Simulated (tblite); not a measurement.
# Run report: C6H12FNSi, geometry relaxation (part 1 of 2)

C6H12FNSi, computed with GFN2-xTB geometry optimisation, gas phase (tblite 0.8.0).

It belongs to a series of runs on one base structure; here: C replaced by Si.

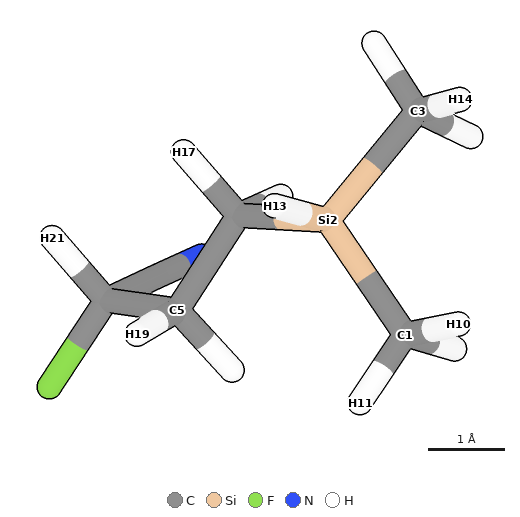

Figure 1. The structure as given in the input (stick view, seen at a tilt; atoms are numbered from 1 in the order of the input). Bond lengths as drawn: C–C 1.45 to 1.52 Å, C–F 1.39 Å, C–H 1.09 to 1.14 Å, C–N 1.18 Å, C–Si 1.83 to 1.89 Å and H–Si 1.49 Å.

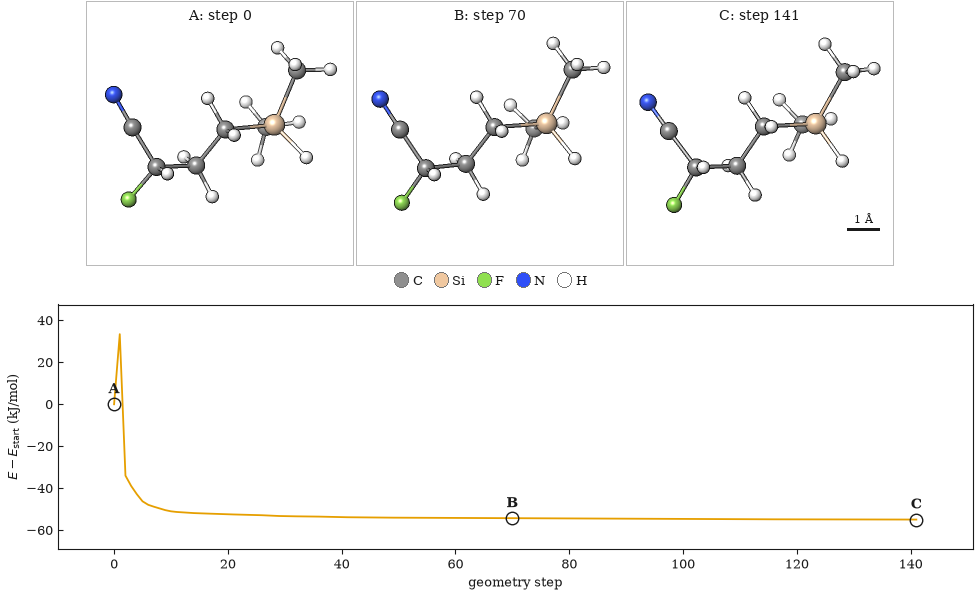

Figure 2. Frames of the relaxation (ball-and-stick view, seen at a tilt) above the curves, on which the letters mark them (steps are counted from 0).

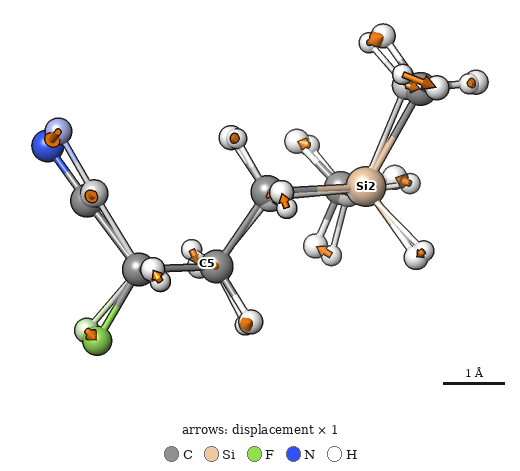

Figure 3. Start (faint) and end (solid) with the displacements as orange arrows, at true length (ball-and-stick view, seen at a tilt). The two geometries are laid on each other by the best rigid fit. The energy falls by 54.9 kJ/mol in 141 geometry steps. Largest force component: 3.4 eV/Å at the start, 0.008 eV/Å at the end. The atom that moves furthest after the best rigid fit is H16 (0.61 Å). By element the largest moves are H 0.61 Å, N 0.59 Å, C 0.31 Å, F 0.28 Å, Si 0.06 Å. Among the contacts that change: C1–Si2 1.825 → 1.901 Å, Si2–C4 1.840 → 1.915 Å, C1–H10 1.140 → 1.086 Å, C8–N9 1.181 → 1.142 Å. Among the angles that change: Si2–C3–H15 105.1° → 111.6°, C1–Si2–C4 115.1° → 109.3°, H10–C1–H11 102.0° → 107.3°. (Atoms are counted from 1 in the order of the input.)

These pictures come from the run below.

## The input
```
{"job": {"kind": "relax", "xc": "GFN2-xTB", "basis": "xTB"}, "charge": 0, "multiplicity": 1}
C     -1.771500     1.213400    -1.000900
Si    -1.441700    -0.024900     0.299000
C     -2.228700    -1.637800    -0.278400
C      0.335700    -0.406500     0.581400
C      1.219300     0.805000     0.707000
C      2.666000     0.405100     0.928800
F      3.512900     1.498700     1.033500
C      3.192400    -0.455500    -0.109200
N      3.591100    -1.160800    -0.969000
H     -2.905300     1.296100    -1.081500
H     -1.483200     2.251300    -0.675400
H     -1.425000     0.963100    -2.003600
H     -2.105700     0.392900     1.559900
H     -3.327500    -1.522400    -0.212400
H     -1.944300    -1.732900    -1.335700
H     -1.851500    -2.470500     0.343400
H      0.446600    -0.991100     1.531100
H      0.707100    -1.073200    -0.235800
H      0.875800     1.516500     1.465100
H      1.217400     1.292900    -0.295900
H      2.710800    -0.142400     1.902700
```

The first line tells a small driver script what to run in tblite; the rest is the geometry in Å.

Launch command:
```bash
OMP_NUM_THREADS=1 python <driver script> task.json out
```

## What the program printed
```
step      E/eV     max force
  0    -769.26383    4.551
  1    -768.91750   17.388
  2    -769.61637    1.824
  3    -769.66723    0.783
  4    -769.70805    0.640
  5    -769.74321    1.056
  6    -769.76043    0.609
  7    -769.76990    0.225
  8    -769.77835    0.472
  9    -769.78676    0.555
 10    -769.79260    0.369
 11    -769.79581    0.127
 12    -769.79777    0.195
 13    -769.79963    0.236
 14    -769.80129    0.167
 15    -769.80248    0.097
 16    -769.80340    0.100
 17    -769.80434    0.147
 18    -769.80538    0.126
 19    -769.80640    0.077
 20    -769.80730    0.072
 21    -769.80809    0.108
 22    -769.80880    0.095
 23    -769.80944    0.078
 24    -769.81005    0.060
 25    -769.81080    0.109
 26    -769.81190    0.149
 27    -769.81333    0.138
 28    -769.81472    0.116
 29    -769.81574    0.059
 30    -769.81642    0.063
 31    -769.81696    0.056
 32    -769.81737    0.059
 33    -769.81764    0.040
 34    -769.81787    0.045
 35    -769.81821    0.048
 36    -769.81872    0.073
 37    -769.81940    0.079
 38    -769.82012    0.064
 39    -769.82080    0.062
 40    -769.82139    0.057
 41    -769.82185    0.057
 42    -769.82217    0.038
 43    -769.82242    0.035
 44    -769.82273    0.046
 45    -769.82310    0.061
 46    -769.82346    0.052
 47    -769.82369    0.029
 48    -769.82382    0.024
 49    -769.82392    0.028
 50    -769.82405    0.032
 51    -769.82420    0.031
 52    -769.82435    0.026
 53    -769.82449    0.028
 54    -769.82462    0.030
 55    -769.82475    0.028
 56    -769.82489    0.034
 57    -769.82503    0.026
 58    -769.82516    0.032
 59    -769.82529    0.028
 60    -769.82542    0.032
 61    -769.82558    0.036
 62    -769.82576    0.033
 63    -769.82595    0.037
 64    -769.82615    0.036
 65    -769.82637    0.042
 66    -769.82661    0.036
 67    -769.82677    0.024
 68    -769.82685    0.015
 69    -769.82689    0.015
 70    -769.82693    0.013
 71    -769.82698    0.017
 72    -769.82706    0.019
 73    -769.82716    0.030
 74    -769.82726    0.033
 75    -769.82735    0.026
 76    -769.82743    0.021
 77    -769.82752    0.025
 78    -769.82763    0.024
 79    -769.82774    0.030
 80    -769.82783    0.027
 81    -769.82789    0.020
 82    -769.82796    0.017
 83    -769.82806    0.037
 84    -769.82819    0.046
 85    -769.82829    0.035
 86    -769.82839    0.018
 87    -769.82850    0.022
 88    -769.82863    0.053
 89    -769.82877    0.068
 90    -769.82892    0.061
 91    -769.82907    0.030
 92    -769.82922    0.025
 93    -769.82939    0.068
 94    -769.82954    0.068
 95    -769.82964    0.075
 96    -769.82974    0.031
 97    -769.82986    0.033
 98    -769.83001    0.063
 99    -769.83018    0.080
100    -769.83036    0.072
101    -769.83058    0.048
102    -769.83086    0.041
103    -769.83115    0.081
104    -769.83136    0.090
105    -769.83154    0.126
106    -769.83164    0.036
107    -769.83171    0.017
108    -769.83177    0.012
109    -769.83182    0.022
110    -769.83187    0.028
111    -769.83194    0.025
112    -769.83200    0.016
113    -769.83204    0.013
114    -769.83207    0.012
115    -769.83209    0.013
116    -769.83212    0.013
117    -769.83215    0.014
118    -769.83219    0.019
119    -769.83224    0.016
120    -769.83227    0.038
121    -769.83231    0.017
122    -769.83234    0.014
123    -769.83238    0.011
124    -769.83242    0.012
125    -769.83245    0.012
126    -769.83248    0.015
127    -769.83253    0.018
128    -769.83262    0.023
129    -769.83273    0.027
130    -769.83282    0.021
131    -769.83287    0.020
132    -769.83290    0.018
133    -769.83294    0.015
134    -769.83300    0.018
135    -769.83306    0.014
136    -769.83311    0.014
137    -769.83315    0.013
138    -769.83320    0.019
139    -769.83325    0.017
140    -769.83329    0.011
141    -769.83331    0.010
```

## Trajectory as extended XYZ (Å, eV, eV/Å), 11 of the 142 frames kept, from step=0 to step=141
```
21
Properties=species:S:1:pos:R:3:forces:R:3 step=0 energy=-769.26383
C    -1.7715    1.2134   -1.0009   -1.8270   2.2840  -0.7180
Si   -1.4417   -0.0249    0.2990   -1.2420  -0.6780   1.2240
C    -2.2287   -1.6378   -0.2784   -0.1970   0.1200   0.0570
C     0.3357   -0.4065    0.5814    1.4440  -1.3370   0.8340
C     1.2193    0.8050    0.7070    0.2590   0.7080  -1.7110
C     2.6660    0.4051    0.9288    0.4100  -0.3360   1.0130
F     3.5129    1.4987    1.0335   -0.2470   0.0040   0.0930
C     3.1924   -0.4555   -0.1092    1.2690  -2.7910  -3.3630
N     3.5911   -1.1608   -0.9690   -1.4780   2.7250   3.2990
H    -2.9053    1.2961   -1.0815    1.2390  -0.1290  -0.0740
H    -1.4832    2.2513   -0.6754    0.0720  -1.0110  -0.6850
H    -1.4250    0.9631   -2.0036    0.1730   0.2970   0.2910
H    -2.1057    0.3929    1.5599    0.1960   0.0530  -0.0630
H    -3.3275   -1.5224   -0.2124    0.7240  -0.5180  -0.0600
H    -1.9443   -1.7329   -1.3357   -0.2590  -0.5280   0.4610
H    -1.8515   -2.4705    0.3434   -0.5550   0.2880  -0.7060
H     0.4466   -0.9911    1.5311   -0.1440   0.1970  -0.6890
H     0.7071   -1.0732   -0.2358   -0.1080   0.4870   0.5920
H     0.8758    1.5165    1.4651    0.1680  -0.2380  -0.1130
H     1.2174    1.2929   -0.2959   -0.2070   0.2110   0.6220
H     2.7108   -0.1424    1.9027    0.3090   0.1910  -0.3010
21
Properties=species:S:1:pos:R:3:forces:R:3 step=14 energy=-769.80129
C    -1.8346    1.2832   -0.9969   -0.0180   0.0220  -0.0240
Si   -1.5076   -0.0360    0.3322    0.0580   0.0140   0.0300
C    -2.2676   -1.6637   -0.2816   -0.0240  -0.0040  -0.0030
C     0.3534   -0.4176    0.5956    0.0130  -0.0210   0.0040
C     1.2535    0.8075    0.6592   -0.0540   0.0180  -0.0390
C     2.7029    0.4014    0.9463   -0.0380   0.0260   0.0220
F     3.5065    1.5196    1.0589    0.0080   0.0320  -0.0080
C     3.2095   -0.4577   -0.1094   -0.0440   0.0760   0.1100
N     3.5776   -1.1381   -0.9477    0.0720  -0.0840  -0.1250
H    -2.9039    1.3832   -1.1579   -0.0250  -0.0040  -0.0090
H    -1.4623    2.2697   -0.7391    0.0720  -0.0420   0.0560
H    -1.3944    0.9985   -1.9480    0.0430   0.0200  -0.0230
H    -2.0691    0.4164    1.6182   -0.0020  -0.0270  -0.0040
H    -3.3498   -1.6393   -0.2379   -0.0630  -0.0040   0.0210
H    -1.9914   -1.8404   -1.3166    0.0090  -0.0350  -0.0400
H    -1.9310   -2.5184    0.2946   -0.0080  -0.0160   0.0500
H     0.4755   -0.9856    1.5212   -0.0640   0.0010  -0.0080
H     0.7050   -1.0727   -0.2048   -0.0030   0.0290  -0.0110
H     0.9265    1.4875    1.4481    0.0150  -0.0100   0.0080
H     1.2192    1.3482   -0.2878    0.0190   0.0260  -0.0150
H     2.7732   -0.1289    1.9077    0.0350  -0.0200   0.0100
21
Properties=species:S:1:pos:R:3:forces:R:3 step=28 energy=-769.81472
C    -1.7905    1.2924   -1.0004   -0.0090   0.0030   0.0290
Si   -1.5125   -0.0611    0.3077   -0.0900  -0.0430  -0.0590
C    -2.3076   -1.6946   -0.2640   -0.0040   0.0040  -0.0150
C     0.3498   -0.4199    0.5724   -0.0180  -0.0180   0.0020
C     1.2405    0.8111    0.6554    0.0200  -0.0050   0.0080
C     2.6951    0.4148    0.9399    0.0140   0.0140  -0.0240
F     3.4848    1.5466    1.0393   -0.0100  -0.0010   0.0190
C     3.2188   -0.4367   -0.1172    0.0090  -0.0200   0.0100
N     3.6192   -1.1052   -0.9525   -0.0300   0.0480   0.0400
H    -2.8513    1.4399   -1.1802   -0.0090  -0.0240   0.0030
H    -1.3891    2.2473   -0.6738    0.0410  -0.0050  -0.0310
H    -1.3341    1.0421   -1.9554    0.0230   0.0070   0.0590
H    -2.0871    0.3667    1.5996    0.0290   0.0090  -0.0390
H    -3.3919   -1.6409   -0.2245    0.0370   0.0020   0.0300
H    -2.0378   -1.9334   -1.2900    0.0230   0.0270   0.0250
H    -1.9932   -2.5314    0.3547   -0.0400   0.0500  -0.0010
H     0.4525   -0.9947    1.4941    0.0420  -0.0190   0.0300
H     0.7161   -1.0638   -0.2285    0.0040  -0.0090  -0.0340
H     0.9118    1.4779    1.4547   -0.0130  -0.0140   0.0140
H     1.2117    1.3719   -0.2811   -0.0080  -0.0290  -0.0030
H     2.7856   -0.1123    1.9041   -0.0110   0.0240  -0.0620
```

The GFN2-xTB geometry optimisation behind this (21 atoms in its input) took 2.1 s of wall time on one thread of Arm Neoverse N1, with a peak memory of 0.18 GiB. The host was shared with other jobs.
